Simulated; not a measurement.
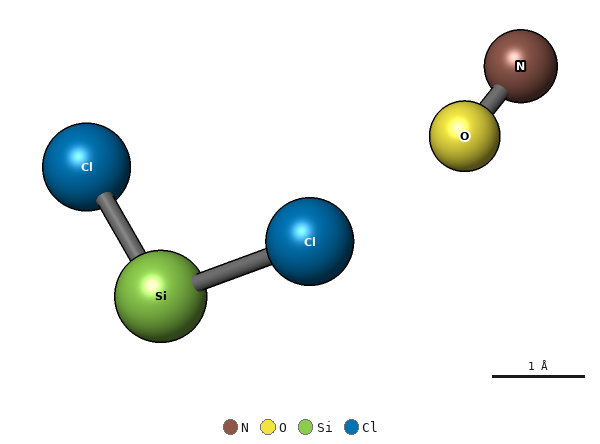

Figure 1. The structure (ball-and-stick view, seen at a tilt). Bond lengths as drawn: Cl–Si 1.97 to 2.03 Å and N–O 1.11 Å.

## Single-point calculation of SiNCl2O (charge +1)

The run: single-point calculation of SiNCl2O, charge +1. Method and program: B3LYP/cc-pVTZ, RKS, dispersion D3(BJ).

The geometry comes from this level: GFN2-xTB.

**The input**
```yaml
crystal:
  periodic: [false, false, false]
  atoms:
    - {symbol: N, position_ang: [0.072200, -2.477420, -1.216550]}
    - {symbol: O, position_ang: [0.069940, -2.231130, -0.135330]}
    - {symbol: Si, position_ang: [-0.385520, 1.871160, 1.012140]}
    - {symbol: Cl, position_ang: [0.572640, 2.966120, -0.311700]}
    - {symbol: Cl, position_ang: [-0.329260, -0.128730, 0.651440]}
basis:
  gaussian:
    orbitals: cc-pVTZ
total_charge: 1
hamiltonian:
  xc: {name: B3LYP}
  dispersion: d3bj
```

Launched with:
```bash
dft run input.yaml --threads 1 --pin off --max-ram 2610MiB --events-out events.jsonl --progress --plain --runs-dir runs
```

**Log**
```
Functional definition: B3LYP
  name "B3LYP"
  parameter a0 = 0.2
  parameter ax = 0.72
  parameter ac = 0.81
  exchange = (1 - a0 - ax)*slater_x + ax*b88_x + a0*exact_x
  correlation = (1 - ac)*vwn_rpa_c + ac*lyp_c
1202 factors; their error is unknown
mean field evaluation 1: about -36442.8867 eV, gradient 6.5e1 eV
mean field evaluation 2: about -36329.5998 eV, gradient 1.7e2 eV
mean field evaluation 4: about -36450.5696 eV, gradient 3.2e1 eV
mean field evaluation 8: about -36453.8979 eV, gradient 5.3e-1 eV
mean field evaluation 16: about -36454.0361 eV, gradient 1.7e-3 eV
mean field -36454.03609342 eV, -1339.6611170001 hartree, gradient 6.4e-5 eV, S^2 0.000000; 2 other end points of the search recorded, 0 dependent functions left out
reference -36454.03634362 eV, -1339.6611261949 hartree; 31, 31 occupied and 131, 131 virtual orbitals, 1202 factors
Total energy: -36454.29659552 eV, -1339.6706902756 hartree
```

**Summary**

```json
{"quantity": "outcome", "value": "converged"}
{"quantity": "total energy", "value": "−1339.670690 hartree"}
{"quantity": "SCF energy", "value": "−1339.661126 hartree"}
{"quantity": "dispersion energy", "value": "−0.009564 hartree"}
{"quantity": "basis functions", "value": "162"}
{"quantity": "SCF solution under orbital rotations", "value": "stable"}
{"quantity": "hardware", "value": "1 thread of Intel Xeon @ 2.70GHz, 189 GiB of memory available, shared host"}
{"quantity": "wall time", "value": "6 s"}
{"quantity": "peak memory", "value": "0.32 GiB"}
```
